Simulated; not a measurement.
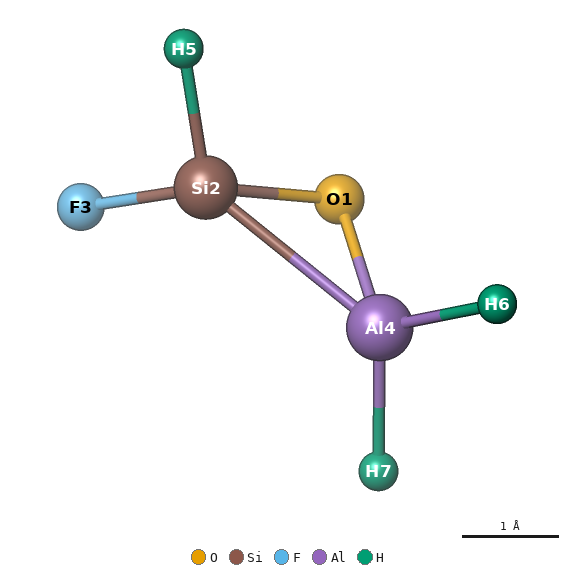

Orthographic view. Atoms fade into the background with distance from the viewer. The species has charge −1 and is a spin singlet. The computed structure is the end point of a PBE0-D4/def2-TZVPD optimisation. No frequency run is at hand to confirm it as a minimum.

Write a Z-matrix (Å, degrees) in the order of the atom numbers, with these reference atoms: 2 to 1; 3 to 2, 1; 4 to 1, 2, 3; 5 to 2, 3, 1; 6 to 4, 1, 2; 7 to 4, 6, 1.

```
O  
Si   1   1.659
F    2   1.645   1   110.0
Al   1   1.800   2    85.4   3  -121.7
H    2   1.520   3    98.4   1   114.4
H    4   1.620   1   117.4   2  -111.6
H    4   1.618   6   112.3   1   140.9
```

Run time: the PBE0-D4/def2-TZVPD run behind this (7 atoms in its input) needed 39 s of wall time on 2 threads of Arm Neoverse V2. The host was shared, so the time is rough. The program was a development build.
